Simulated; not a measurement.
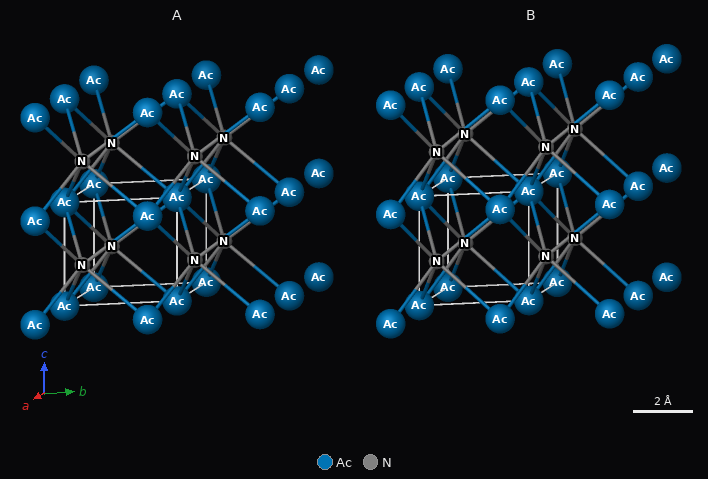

Two geometries of solid AcN (built on the WC type) (coarse preliminary run), drawn at one scale. One is the start of a relaxation, the other its converged end. A ball-and-stick model of the cell of the calculation, repeated 2 × 2 × 2 with one cell outlined, seen slightly off an axis.

Theory: DFT PBEsol, scalar-relativistic, plane waves, PAW. Set-up: plane-wave cutoff 600 eV; k-point mesh 6 × 6 × 6; occupations gaussian; smearing width 0.05 eV; no spin polarisation; cell relaxed at fixed volume; force threshold 0.04 eV/Å; at most 40 steps.

Which geometry has the lower energy?

Answer. Structure A is the relaxed one. No atom moves by more than 0.005 Å relative to the cell. The drawn cell changes at constant volume: a = b 3.862 → 3.967 Å (+2.7 %), c 3.769 → 3.571 Å (−5.2 %). Some distances before and after: Ac–Ac 3.769 → 3.571 Å, Ac–N 2.919 → 2.904 Å. Bond angles that change, for instance: Ac–N–Ac 80.4° → 75.9°, N–Ac–N 80.4° → 75.9°, N–Ac–N 82.8° → 86.2°. The space group stays P-6m2 (No. 187). The energy falls by 0.149 eV per cell of the calculation in 2 accepted moves (3 points after the start). All forces vanish by symmetry, so only the cell relaxes. Pressure: −15.66 GPa at the start and −15.16 GPa at the end. The SCF was repeated once at an unchanged geometry on a basis and grid sized afresh for the cell, which shifted the energy by less than 0.05 meV per cell of the calculation at most. The run took 6.4 s on 4 threads of Arm Neoverse V1, on a shared host, peak memory 0.47 GiB.
